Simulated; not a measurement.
## InH₂: geometry relaxation

InH₂, multiplicity 2, computed with B3LYP/def2-SVP, UKS, core potentials def2-SVP.

Figures and captions count atoms from 1; the log counts them from 0 in places.

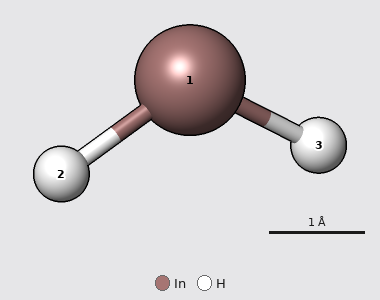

Figure 1. The structure as given in the input (ball-and-stick view, seen at a tilt; atoms are numbered from 1 in the order of the input). Sticks mark near contacts. Bond lengths as drawn: H–In 1.72 Å.

**Input**
```yaml
crystal:
  periodic: [false, false, false]
  atoms:
    - {symbol: In, position_ang: [0.013900, -0.015100, -0.005100]}
    - {symbol: H, position_ang: [0.415500, 1.516000, 0.678200]}
    - {symbol: H, position_ang: [0.721800, -1.454000, 0.628000]}
basis:
  gaussian: {orbitals: def2-SVP}
magnetization: {spin_polarized: true, initial_magnetization: 1}
hamiltonian: {xc: {name: B3LYP}}
relax: {}
```

Launched with:
```bash
dft run molecule.yaml --threads 1 --pin off --max-ram 3480MiB --events-out events.jsonl --progress --plain --runs-dir runs
```

**What the program printed**
```
The last accepted step is kept in runs//last_step.txt (removed where the run ends without a failure and the disk answers)
Functional definition: B3LYP
  name "B3LYP"
  parameter a0 = 0.2
  parameter ax = 0.72
  parameter ac = 0.81
  exchange = (1 - a0 - ax)*slater_x + ax*b88_x + a0*exact_x
  correlation = (1 - ac)*vwn_rpa_c + ac*lyp_c
477 factors; integrals over basis functions are off by at most 3.9e-4 eV
mean field evaluation 1: about -5205.8902 eV, gradient 8.4e0 eV
mean field evaluation 2: about -5206.2827 eV, gradient 5.4e0 eV
mean field evaluation 4: about -5206.5225 eV, gradient 1.4e-1 eV
mean field evaluation 8: about -5206.5232 eV, gradient 2.8e-3 eV
mean field -5206.52316359 eV, -191.3361971539 hartree, gradient 2.1e-5 eV, S^2 0.752324; 0 other end points of the search recorded, 0 dependent functions left out
the calculation of the forces begins
reference -5206.52336837 eV, -191.3362046793 hartree; 12, 11 occupied and 24, 25 virtual orbitals, 477 factors
relax step   1: F+E_penalty+E_count = -5206.52316359 eV  Δ(F+E_penalty+E_count) = +0.000e0 eV  max|allowed force component| = 5.297e-1 eV/Å  Δτ_max = 0.0000 Å  (23 SCF iters, accepted)
these checks for a lower state are left out or cut short: starts, cluster_reference, orbital_swaps, neighbouring_geometries, increment
477 factors; integrals over basis functions are off by at most 4.0e-4 eV
mean field evaluation 16: about -5206.5548 eV, gradient 5.0e-2 eV
mean field -5206.55488912 eV, -191.3373630457 hartree, gradient 1.7e-5 eV, S^2 0.753301; 0 other end points of the search recorded, 0 dependent functions left out
the calculation of the forces begins
reference -5206.55509439 eV, -191.3373705892 hartree; 12, 11 occupied and 24, 25 virtual orbitals, 477 factors
relax step   2: F+E_penalty+E_count = -5206.55488912 eV  Δ(F+E_penalty+E_count) = -3.173e-2 eV  max|allowed force component| = 1.025e-1 eV/Å  Δτ_max = 0.0694 Å  (28 SCF iters, accepted)
these checks for a lower state are left out or cut short: starts, cluster_reference, orbital_swaps, neighbouring_geometries, increment
477 factors; integrals over basis functions are off by at most 4.0e-4 eV
mean field -5206.55473246 eV, -191.3373572885 hartree, gradient 1.6e-5 eV, S^2 0.753281; 0 other end points of the search recorded, 0 dependent functions left out
the calculation of the forces begins
reference -5206.55493842 eV, -191.3373648571 hartree; 12, 11 occupied and 24, 25 virtual orbitals, 477 factors
relax step   3: F+E_penalty+E_count = -5206.55473246 eV  Δ(F+E_penalty+E_count) = +1.567e-4 eV  max|allowed force component| = 8.284e-2 eV/Å  Δτ_max = 0.0417 Å  (26 SCF iters, rejected (line search))
these checks for a lower state are left out or cut short: starts, cluster_reference, orbital_swaps, neighbouring_geometries, increment
477 factors; integrals over basis functions are off by at most 3.9e-4 eV
mean field evaluation 32: about -5206.5568 eV, gradient 1.8e-5 eV
mean field -5206.55682568 eV, -191.3374342127 hartree, gradient 1.8e-5 eV, S^2 0.753161; 0 other end points of the search recorded, 0 dependent functions left out
the calculation of the forces begins
reference -5206.55703114 eV, -191.3374417631 hartree; 12, 11 occupied and 24, 25 virtual orbitals, 477 factors
relax step   4: F+E_penalty+E_count = -5206.55682568 eV  Δ(F+E_penalty+E_count) = -1.937e-3 eV  max|allowed force component| = 4.411e-3 eV/Å  Δτ_max = 0.0203 Å  (27 SCF iters, accepted)
```

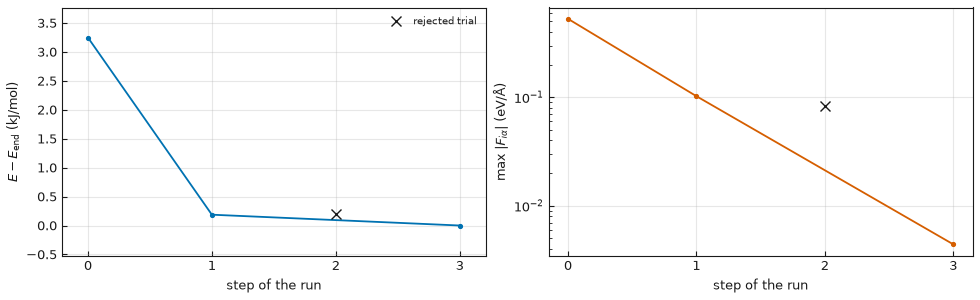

Figure 2. Progress of the relaxation, step by step (the first geometry is step 0 here and step 1 in the log).

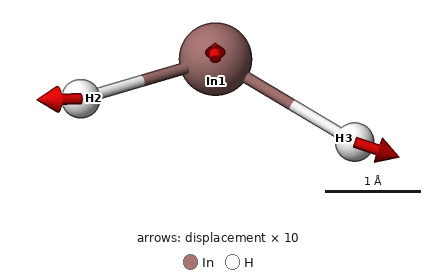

Figure 3. The starting structure with the displacements as red arrows, magnified 10 times (ball-and-stick view, seen at a tilt). The two geometries are laid on each other by the best rigid fit. The largest moves after the best rigid fit, 0.051 Å, are those of H2 and H3. Largest moves by element: H 0.051 Å, In 0.023 Å. Among the contacts that change: In1–H2 1.724 → 1.784 Å. After 3 geometry steps the energy has fallen by 3.25 kJ/mol. The largest force component goes from 0.53 to 0.0044 eV/Å. The line search rejected the trial step at point 2 (counted from 0) and went back. (Atoms are counted from 1 in the order of the input.)

```
477 factors; integrals over basis functions are off by at most 3.9e-4 eV
mean field -5206.55682568 eV, -191.3374342127 hartree, gradient 1.8e-5 eV, S^2 0.753161; 1 other end points of the search recorded, 0 dependent functions left out
the calculation of the forces begins
reference -5206.55703114 eV, -191.3374417631 hartree; 12, 11 occupied and 24, 25 virtual orbitals, 477 factors
Total energy: -5206.55703114 eV, -191.3374417631 hartree
Atom 0 at    -0.001155    -0.016343    -0.022961 Å, force    -0.002731    -0.000225    -0.003240 eV/Å
Atom 1 at     0.417972     1.565627     0.687957 Å, force     0.001808    -0.004186     0.001547 eV/Å
Atom 2 at     0.734383    -1.502384     0.636104 Å, force     0.000922     0.004411     0.001693 eV/Å
Dipole moment:    -0.060708    -0.005044    -0.072029 e Å
```

**Trajectory as extended XYZ (Å, eV, eV/Å), 4 frames, from step=1 to step=4**
```
3
Properties=species:S:1:pos:R:3:forces:R:3 step=1 energy=-5206.52316
In    0.0139   -0.0151   -0.0051   -0.3620  -0.0298  -0.4295
H     0.4155    1.5160    0.6782    0.1279   0.5297   0.2234
H     0.7218   -1.4540    0.6280    0.2341  -0.4999   0.2061
3
Properties=species:S:1:pos:R:3:forces:R:3 step=2 energy=-5206.55489
In    0.0048   -0.0158   -0.0159    0.0190   0.0016   0.0225
H     0.4130    1.5851    0.6848    0.0010  -0.1025  -0.0130
H     0.7334   -1.5223    0.6322   -0.0200   0.1009  -0.0096
3
Properties=species:S:1:pos:R:3:forces:R:3 step=3 energy=-5206.55473 accepted=F
In   -0.0173   -0.0177   -0.0421    0.0698   0.0058   0.0828
H     0.4279    1.5482    0.6972   -0.0362   0.0093  -0.0412
H     0.7406   -1.4836    0.6460   -0.0337  -0.0151  -0.0416
3
Properties=species:S:1:pos:R:3:forces:R:3 step=4 energy=-5206.55683
In   -0.0012   -0.0163   -0.0230   -0.0027  -0.0002  -0.0032
H     0.4180    1.5656    0.6880    0.0018  -0.0042   0.0015
H     0.7344   -1.5024    0.6361    0.0009   0.0044   0.0017
```

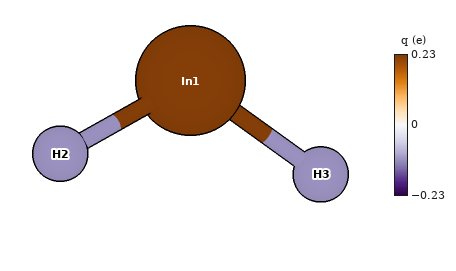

Figure 4. Mulliken charges, as the colour of each atom (ball-and-stick view, seen at a tilt; atoms are numbered from 1 in the order of the input). By element: In +0.22 and H −0.11 e.

**Summary**

- outcome: converged
- total energy: −191.337442 hartree
- basis functions: 36
- largest force: 0.005 eV/Å
- ⟨S²⟩: 0.753
- SCF solution under orbital rotations: stable
- dipole moment: 0.45 D
- hardware: 1 thread of Arm Neoverse V2, 24 GiB of memory available, shared host
- wall time: 4.8 s
- peak memory: 0.097 GiB
